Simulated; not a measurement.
## Molecular dynamics, with input and output: InHF2 (part 1 of 3)

- system: InHF2
- method: UKS LDA/def2-SVP

It belongs to a series of runs on one base structure; here: dynamics from the start. Figures and captions count atoms from 1; the log counts them from 0 in places.

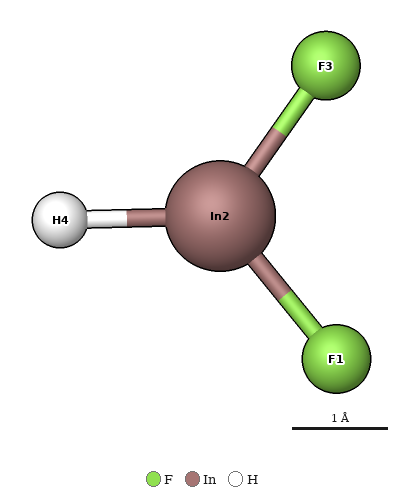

*The structure as given in the input (ball-and-stick view, seen on its broad side; atoms are numbered from 1 in the order of the input). Sticks mark near contacts.*

Bond lengths as drawn: F–In 1.94 Å and H–In 1.69 Å.

### Input file
```yaml
crystal:
  periodic: [false, false, false]
  atoms:
    - { symbol: F, position_ang: [-1.694443, -0.678949, 0.248822] }
    - { symbol: In, position_ang: [0.041229, 0.118795, -0.09336] }
    - { symbol: F, position_ang: [1.334445, -1.009613, 0.814221] }
    - { symbol: H, position_ang: [0.374469, 1.509467, -0.989983] }
magnetization:
  spin_polarized: true
basis:
  gaussian: { orbitals: def2-SVP }
hamiltonian:
  xc: lda
md:
  timestep: 1.0
  n_steps: 150
  ensemble: nvt_langevin
  temperature: 1500.0
  initial_velocities: maxwell_boltzmann
  seed: 523261
  friction: 0.005
  temperature_schedule:
    - { n_steps: 37, end_temperature: 1500.0 }
    - { n_steps: 113, end_temperature: 10.0 }
```

Launched with:
```bash
dft run input.yaml --threads 1 --pin off --max-ram 2048MiB --backend cpu --events-out ev --progress --plain --runs-dir out
```

### What the program printed
```
Engine: dft, x86_64-unknown-linux-gnu
Functional definition: SPW92
  exchange = slater_x
  correlation = pw_c
670 factors; their error is unknown
mean field evaluation 1: about -10571.6635 eV, gradient 3.8e1 eV
mean field evaluation 2: about -10503.7601 eV, gradient 1.4e2 eV
mean field evaluation 4: about -10576.5755 eV, gradient 5.9e0 eV
mean field evaluation 8: about -10576.7920 eV, gradient 1.7e-1 eV
mean field evaluation 16: about -10576.7685 eV, gradient 1.5e-5 eV
mean field -10576.76854912 eV, -388.6890749888 hartree, gradient 1.5e-5 eV, S^2 0.000000; 0 other end points of the search recorded, 0 dependent functions left out
the calculation of the forces begins
reference -10576.76859477 eV, -388.6890766667 hartree; 20, 20 occupied and 39, 39 virtual orbitals, 670 factors
md step     0: t =     0.00 fs  T =  1125.0 K (target 1500.0 K)  F+E_penalty+E_count = -10576.76854912 eV  E_kin = 0.581670 eV  (25 SCF iters)
these checks for a lower state are left out or cut short: starts, cluster_reference, orbital_swaps, neighbouring_geometries, increment
670 factors; their error is unknown
mean field -10576.76637127 eV, -388.6889949544 hartree, gradient 1.6e-5 eV, S^2 0.000000; 0 other end points of the search recorded, 0 dependent functions left out
the calculation of the forces begins
reference -10576.76641689 eV, -388.6889966308 hartree; 20, 20 occupied and 39, 39 virtual orbitals, 670 factors
md step     1: t =     1.00 fs  T =  1144.8 K (target 1500.0 K)  F+E_penalty+E_count = -10576.76637127 eV  E_kin = 0.591889 eV  (27 SCF iters)
[... from here on the SCF iterations and repeated set-up lines of each step are left out, up to the last step ...]
md step     2: t =     2.00 fs  T =  1260.3 K (target 1500.0 K)  F+E_penalty+E_count = -10576.75916602 eV  E_kin = 0.651611 eV  (27 SCF iters)
md step     3: t =     3.00 fs  T =  1229.6 K (target 1500.0 K)  F+E_penalty+E_count = -10576.74764966 eV  E_kin = 0.635775 eV  (27 SCF iters)
md step     4: t =     4.00 fs  T =  1042.6 K (target 1500.0 K)  F+E_penalty+E_count = -10576.73321327 eV  E_kin = 0.539091 eV  (27 SCF iters)
md step     5: t =     5.00 fs  T =  1028.6 K (target 1500.0 K)  F+E_penalty+E_count = -10576.71788831 eV  E_kin = 0.531814 eV  (27 SCF iters)
md step     6: t =     6.00 fs  T =  1052.9 K (target 1500.0 K)  F+E_penalty+E_count = -10576.70232455 eV  E_kin = 0.544408 eV  (27 SCF iters)
md step     7: t =     7.00 fs  T =   956.4 K (target 1500.0 K)  F+E_penalty+E_count = -10576.68853075 eV  E_kin = 0.494491 eV  (27 SCF iters)
md step     8: t =     8.00 fs  T =  1042.6 K (target 1500.0 K)  F+E_penalty+E_count = -10576.67685707 eV  E_kin = 0.539051 eV  (27 SCF iters)
md step     9: t =     9.00 fs  T =  1009.8 K (target 1500.0 K)  F+E_penalty+E_count = -10576.66304294 eV  E_kin = 0.522105 eV  (27 SCF iters)
md step    10: t =    10.00 fs  T =  1014.2 K (target 1500.0 K)  F+E_penalty+E_count = -10576.64577168 eV  E_kin = 0.524386 eV  (27 SCF iters)
md step    11: t =    11.00 fs  T =   987.7 K (target 1500.0 K)  F+E_penalty+E_count = -10576.62637443 eV  E_kin = 0.510657 eV  (29 SCF iters)
md step    12: t =    12.00 fs  T =   925.7 K (target 1500.0 K)  F+E_penalty+E_count = -10576.60715470 eV  E_kin = 0.478645 eV  (29 SCF iters)
md step    13: t =    13.00 fs  T =   927.3 K (target 1500.0 K)  F+E_penalty+E_count = -10576.58658997 eV  E_kin = 0.479429 eV  (29 SCF iters)
md step    14: t =    14.00 fs  T =   929.9 K (target 1500.0 K)  F+E_penalty+E_count = -10576.56577688 eV  E_kin = 0.480796 eV  (28 SCF iters)
md step    15: t =    15.00 fs  T =   892.1 K (target 1500.0 K)  F+E_penalty+E_count = -10576.54639229 eV  E_kin = 0.461227 eV  (29 SCF iters)
md step    16: t =    16.00 fs  T =   740.9 K (target 1500.0 K)  F+E_penalty+E_count = -10576.52994090 eV  E_kin = 0.383086 eV  (29 SCF iters)
md step    17: t =    17.00 fs  T =   701.4 K (target 1500.0 K)  F+E_penalty+E_count = -10576.52028299 eV  E_kin = 0.362657 eV  (29 SCF iters)
md step    18: t =    18.00 fs  T =   699.4 K (target 1500.0 K)  F+E_penalty+E_count = -10576.51512293 eV  E_kin = 0.361602 eV  (28 SCF iters)
md step    19: t =    19.00 fs  T =   737.6 K (target 1500.0 K)  F+E_penalty+E_count = -10576.51301579 eV  E_kin = 0.381361 eV  (30 SCF iters)
md step    20: t =    20.00 fs  T =   766.4 K (target 1500.0 K)  F+E_penalty+E_count = -10576.51396919 eV  E_kin = 0.396279 eV  (29 SCF iters)
md step    21: t =    21.00 fs  T =   868.2 K (target 1500.0 K)  F+E_penalty+E_count = -10576.51536455 eV  E_kin = 0.448874 eV  (29 SCF iters)
md step    22: t =    22.00 fs  T =  1003.9 K (target 1500.0 K)  F+E_penalty+E_count = -10576.51425525 eV  E_kin = 0.519070 eV  (30 SCF iters)
md step    23: t =    23.00 fs  T =  1054.7 K (target 1500.0 K)  F+E_penalty+E_count = -10576.50996674 eV  E_kin = 0.545299 eV  (30 SCF iters)
md step    24: t =    24.00 fs  T =  1041.1 K (target 1500.0 K)  F+E_penalty+E_count = -10576.50725185 eV  E_kin = 0.538295 eV  (30 SCF iters)
md step    25: t =    25.00 fs  T =  1008.7 K (target 1500.0 K)  F+E_penalty+E_count = -10576.50805251 eV  E_kin = 0.521547 eV  (29 SCF iters)
md step    26: t =    26.00 fs  T =   973.0 K (target 1500.0 K)  F+E_penalty+E_count = -10576.51319687 eV  E_kin = 0.503103 eV  (28 SCF iters)
md step    27: t =    27.00 fs  T =   821.6 K (target 1500.0 K)  F+E_penalty+E_count = -10576.52541895 eV  E_kin = 0.424797 eV  (29 SCF iters)
md step    28: t =    28.00 fs  T =   800.1 K (target 1500.0 K)  F+E_penalty+E_count = -10576.54271589 eV  E_kin = 0.413675 eV  (29 SCF iters)
md step    29: t =    29.00 fs  T =   913.9 K (target 1500.0 K)  F+E_penalty+E_count = -10576.56222142 eV  E_kin = 0.472510 eV  (28 SCF iters)
md step    30: t =    30.00 fs  T =   908.2 K (target 1500.0 K)  F+E_penalty+E_count = -10576.57939236 eV  E_kin = 0.469584 eV  (29 SCF iters)
md step    31: t =    31.00 fs  T =   996.3 K (target 1500.0 K)  F+E_penalty+E_count = -10576.59053734 eV  E_kin = 0.515137 eV  (29 SCF iters)
md step    32: t =    32.00 fs  T =  1051.3 K (target 1500.0 K)  F+E_penalty+E_count = -10576.59782628 eV  E_kin = 0.543582 eV  (29 SCF iters)
md step    33: t =    33.00 fs  T =  1038.6 K (target 1500.0 K)  F+E_penalty+E_count = -10576.60324885 eV  E_kin = 0.536993 eV  (29 SCF iters)
md step    34: t =    34.00 fs  T =   954.6 K (target 1500.0 K)  F+E_penalty+E_count = -10576.61170976 eV  E_kin = 0.493592 eV  (29 SCF iters)
md step    35: t =    35.00 fs  T =   895.9 K (target 1500.0 K)  F+E_penalty+E_count = -10576.62664843 eV  E_kin = 0.463235 eV  (27 SCF iters)
md step    36: t =    36.00 fs  T =   935.0 K (target 1500.0 K)  F+E_penalty+E_count = -10576.64535933 eV  E_kin = 0.483446 eV  (29 SCF iters)
md step    37: t =    37.00 fs  T =  1067.4 K (target 1500.0 K)  F+E_penalty+E_count = -10576.66254680 eV  E_kin = 0.551867 eV  (28 SCF iters)
md step    38: t =    38.00 fs  T =  1227.9 K (target 1493.4 K)  F+E_penalty+E_count = -10576.67256099 eV  E_kin = 0.634897 eV  (27 SCF iters)
md step    39: t =    39.00 fs  T =  1289.8 K (target 1480.2 K)  F+E_penalty+E_count = -10576.67412476 eV  E_kin = 0.666860 eV  (28 SCF iters)
md step    40: t =    40.00 fs  T =  1154.0 K (target 1467.0 K)  F+E_penalty+E_count = -10576.67339581 eV  E_kin = 0.596666 eV  (29 SCF iters)
md step    41: t =    41.00 fs  T =  1064.5 K (target 1453.8 K)  F+E_penalty+E_count = -10576.67547944 eV  E_kin = 0.550377 eV  (28 SCF iters)
md step    42: t =    42.00 fs  T =  1147.8 K (target 1440.7 K)  F+E_penalty+E_count = -10576.68131259 eV  E_kin = 0.593480 eV  (27 SCF iters)
md step    43: t =    43.00 fs  T =  1154.4 K (target 1427.5 K)  F+E_penalty+E_count = -10576.69122194 eV  E_kin = 0.596851 eV  (28 SCF iters)
md step    44: t =    44.00 fs  T =  1253.9 K (target 1414.3 K)  F+E_penalty+E_count = -10576.70499879 eV  E_kin = 0.648322 eV  (27 SCF iters)
md step    45: t =    45.00 fs  T =  1332.4 K (target 1401.1 K)  F+E_penalty+E_count = -10576.71817518 eV  E_kin = 0.688927 eV  (27 SCF iters)
md step    46: t =    46.00 fs  T =  1186.4 K (target 1387.9 K)  F+E_penalty+E_count = -10576.72514924 eV  E_kin = 0.613418 eV  (27 SCF iters)
md step    47: t =    47.00 fs  T =  1062.8 K (target 1374.7 K)  F+E_penalty+E_count = -10576.72594410 eV  E_kin = 0.549511 eV  (27 SCF iters)
md step    48: t =    48.00 fs  T =   889.4 K (target 1361.5 K)  F+E_penalty+E_count = -10576.72384601 eV  E_kin = 0.459849 eV  (27 SCF iters)
md step    49: t =    49.00 fs  T =   923.0 K (target 1348.4 K)  F+E_penalty+E_count = -10576.72270935 eV  E_kin = 0.477204 eV  (27 SCF iters)
md step    50: t =    50.00 fs  T =   936.4 K (target 1335.2 K)  F+E_penalty+E_count = -10576.72501757 eV  E_kin = 0.484147 eV  (27 SCF iters)
md step    51: t =    51.00 fs  T =  1049.0 K (target 1322.0 K)  F+E_penalty+E_count = -10576.73132316 eV  E_kin = 0.542399 eV  (27 SCF iters)
md step    52: t =    52.00 fs  T =  1096.3 K (target 1308.8 K)  F+E_penalty+E_count = -10576.73837175 eV  E_kin = 0.566819 eV  (27 SCF iters)
md step    53: t =    53.00 fs  T =  1052.5 K (target 1295.6 K)  F+E_penalty+E_count = -10576.73827595 eV  E_kin = 0.544162 eV  (27 SCF iters)
md step    54: t =    54.00 fs  T =  1238.9 K (target 1282.4 K)  F+E_penalty+E_count = -10576.72681847 eV  E_kin = 0.640550 eV  (28 SCF iters)
md step    55: t =    55.00 fs  T =  1218.3 K (target 1269.2 K)  F+E_penalty+E_count = -10576.70517189 eV  E_kin = 0.629933 eV  (28 SCF iters)
md step    56: t =    56.00 fs  T =  1087.4 K (target 1256.1 K)  F+E_penalty+E_count = -10576.68292677 eV  E_kin = 0.562204 eV  (28 SCF iters)
md step    57: t =    57.00 fs  T =  1017.2 K (target 1242.9 K)  F+E_penalty+E_count = -10576.66743729 eV  E_kin = 0.525921 eV  (29 SCF iters)
md step    58: t =    58.00 fs  T =   981.7 K (target 1229.7 K)  F+E_penalty+E_count = -10576.66328128 eV  E_kin = 0.507558 eV  (27 SCF iters)
md step    59: t =    59.00 fs  T =   986.0 K (target 1216.5 K)  F+E_penalty+E_count = -10576.67231259 eV  E_kin = 0.509801 eV  (29 SCF iters)
md step    60: t =    60.00 fs  T =   997.3 K (target 1203.3 K)  F+E_penalty+E_count = -10576.69084437 eV  E_kin = 0.515635 eV  (29 SCF iters)
md step    61: t =    61.00 fs  T =  1067.4 K (target 1190.1 K)  F+E_penalty+E_count = -10576.71063473 eV  E_kin = 0.551901 eV  (28 SCF iters)
md step    62: t =    62.00 fs  T =  1102.6 K (target 1176.9 K)  F+E_penalty+E_count = -10576.72278866 eV  E_kin = 0.570068 eV  (28 SCF iters)
md step    63: t =    63.00 fs  T =  1206.7 K (target 1163.8 K)  F+E_penalty+E_count = -10576.71953519 eV  E_kin = 0.623915 eV  (28 SCF iters)
md step    64: t =    64.00 fs  T =  1178.1 K (target 1150.6 K)  F+E_penalty+E_count = -10576.69782078 eV  E_kin = 0.609104 eV  (28 SCF iters)
md step    65: t =    65.00 fs  T =  1155.0 K (target 1137.4 K)  F+E_penalty+E_count = -10576.66776818 eV  E_kin = 0.597188 eV  (28 SCF iters)
md step    66: t =    66.00 fs  T =  1058.4 K (target 1124.2 K)  F+E_penalty+E_count = -10576.64908149 eV  E_kin = 0.547246 eV  (28 SCF iters)
md step    67: t =    67.00 fs  T =  1100.5 K (target 1111.0 K)  F+E_penalty+E_count = -10576.65458002 eV  E_kin = 0.569027 eV  (28 SCF iters)
md step    68: t =    68.00 fs  T =  1236.3 K (target 1097.8 K)  F+E_penalty+E_count = -10576.67623349 eV  E_kin = 0.639207 eV  (28 SCF iters)
md step    69: t =    69.00 fs  T =  1302.5 K (target 1084.6 K)  F+E_penalty+E_count = -10576.69472712 eV  E_kin = 0.673457 eV  (29 SCF iters)
md step    70: t =    70.00 fs  T =  1308.4 K (target 1071.5 K)  F+E_penalty+E_count = -10576.69904628 eV  E_kin = 0.676498 eV  (28 SCF iters)
md step    71: t =    71.00 fs  T =  1299.5 K (target 1058.3 K)  F+E_penalty+E_count = -10576.68723746 eV  E_kin = 0.671897 eV  (28 SCF iters)
md step    72: t =    72.00 fs  T =  1231.5 K (target 1045.1 K)  F+E_penalty+E_count = -10576.66094820 eV  E_kin = 0.636749 eV  (29 SCF iters)
md step    73: t =    73.00 fs  T =  1132.7 K (target 1031.9 K)  F+E_penalty+E_count = -10576.62900110 eV  E_kin = 0.585656 eV  (28 SCF iters)
md step    74: t =    74.00 fs  T =  1051.9 K (target 1018.7 K)  F+E_penalty+E_count = -10576.60443151 eV  E_kin = 0.543882 eV  (29 SCF iters)
md step    75: t =    75.00 fs  T =   963.8 K (target 1005.5 K)  F+E_penalty+E_count = -10576.59413020 eV  E_kin = 0.498321 eV  (29 SCF iters)
md step    76: t =    76.00 fs  T =   978.4 K (target 992.3 K)  F+E_penalty+E_count = -10576.60170376 eV  E_kin = 0.505861 eV  (29 SCF iters)
md step    77: t =    77.00 fs  T =  1076.5 K (target 979.2 K)  F+E_penalty+E_count = -10576.62494633 eV  E_kin = 0.556592 eV  (28 SCF iters)
md step    78: t =    78.00 fs  T =  1085.6 K (target 966.0 K)  F+E_penalty+E_count = -10576.65396812 eV  E_kin = 0.561321 eV  (29 SCF iters)
md step    79: t =    79.00 fs  T =  1152.7 K (target 952.8 K)  F+E_penalty+E_count = -10576.68047584 eV  E_kin = 0.596000 eV  (28 SCF iters)
md step    80: t =    80.00 fs  T =  1220.5 K (target 939.6 K)  F+E_penalty+E_count = -10576.69482753 eV  E_kin = 0.631072 eV  (28 SCF iters)
md step    81: t =    81.00 fs  T =  1121.3 K (target 926.4 K)  F+E_penalty+E_count = -10576.68863215 eV  E_kin = 0.579771 eV  (28 SCF iters)
md step    82: t =    82.00 fs  T =  1103.9 K (target 913.2 K)  F+E_penalty+E_count = -10576.66316233 eV  E_kin = 0.570773 eV  (28 SCF iters)
md step    83: t =    83.00 fs  T =  1102.1 K (target 900.0 K)  F+E_penalty+E_count = -10576.63320712 eV  E_kin = 0.569854 eV  (28 SCF iters)
md step    84: t =    84.00 fs  T =  1146.0 K (target 886.9 K)  F+E_penalty+E_count = -10576.62196283 eV  E_kin = 0.592525 eV  (28 SCF iters)
md step    85: t =    85.00 fs  T =  1096.7 K (target 873.7 K)  F+E_penalty+E_count = -10576.63805281 eV  E_kin = 0.567058 eV  (28 SCF iters)
md step    86: t =    86.00 fs  T =  1150.9 K (target 860.5 K)  F+E_penalty+E_count = -10576.67022370 eV  E_kin = 0.595043 eV  (28 SCF iters)
md step    87: t =    87.00 fs  T =  1043.6 K (target 847.3 K)  F+E_penalty+E_count = -10576.70145021 eV  E_kin = 0.539578 eV  (28 SCF iters)
md step    88: t =    88.00 fs  T =  1035.3 K (target 834.1 K)  F+E_penalty+E_count = -10576.71796279 eV  E_kin = 0.535311 eV  (28 SCF iters)
md step    89: t =    89.00 fs  T =  1016.5 K (target 820.9 K)  F+E_penalty+E_count = -10576.71475222 eV  E_kin = 0.525554 eV  (28 SCF iters)
md step    90: t =    90.00 fs  T =   940.0 K (target 807.7 K)  F+E_penalty+E_count = -10576.69583793 eV  E_kin = 0.486021 eV  (28 SCF iters)
md step    91: t =    91.00 fs  T =   923.6 K (target 794.6 K)  F+E_penalty+E_count = -10576.67231013 eV  E_kin = 0.477560 eV  (28 SCF iters)
md step    92: t =    92.00 fs  T =   941.2 K (target 781.4 K)  F+E_penalty+E_count = -10576.65380083 eV  E_kin = 0.486613 eV  (29 SCF iters)
md step    93: t =    93.00 fs  T =   924.4 K (target 768.2 K)  F+E_penalty+E_count = -10576.64688745 eV  E_kin = 0.477941 eV  (28 SCF iters)
md step    94: t =    94.00 fs  T =   893.4 K (target 755.0 K)  F+E_penalty+E_count = -10576.65438742 eV  E_kin = 0.461941 eV  (29 SCF iters)
```

The LDA/def2-SVP dynamics run behind this (4 atoms in its input) needed 8.3 min on one thread of Intel Xeon at 2.5 GHz (Skylake/Cascade Lake), with a peak memory of 0.11 GiB. The host was shared, so the time is rough. The program was a development build.
